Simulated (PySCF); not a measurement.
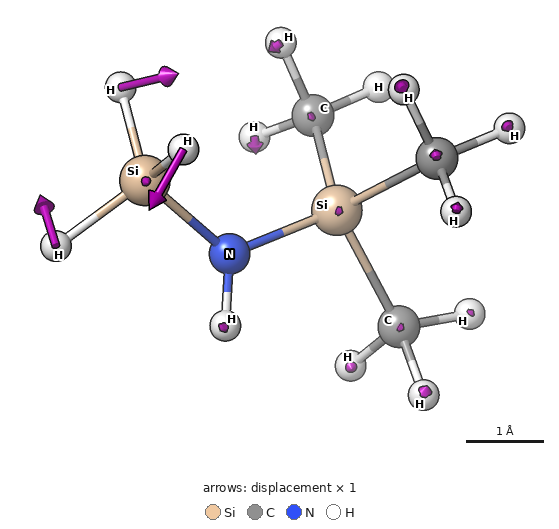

This is a relaxation of C₃H₁₃NSi₂. The starting structure is drawn; purple arrows show the displacements, at their true length. The two geometries are superimposed by the best rigid fit.

A ball-and-stick model, seen from a free direction.

The start comes from GFN2-xTB. Its atoms were then displaced at random by about 0.03 Å.

Method: PBE0-D3(BJ)/def2-SVP geometry optimisation, gas phase (PySCF). 

### Atoms of which element are displaced furthest, and by how much?

Hydrogen: up to 1.07 Å, against 0.16 Å for carbon.

### What happened in the run?

The atom that moves furthest after the best rigid fit is an H atom (1.07 Å). Largest moves by element: H 1.07 Å, C 0.16 Å, Si 0.10 Å, N 0.07 Å. Some distances before and after: H–N 0.942 → 1.016 Å, C–H 1.170 → 1.102 Å, N–Si 1.698 → 1.757 Å, H–Si 1.444 → 1.499 Å. Among the angles between lasting bonds that change: H–C–H 96.3° → 107.6°, Si–C–H 122.2° → 111.2°, N–Si–H 104.0° → 112.5°. Among other motions, groups turn about N–Si by about 35°. The energy falls by 0.787 eV in 16 geometry steps. Cost: 7.7 min on 1 thread of AMD EPYC (shared host).
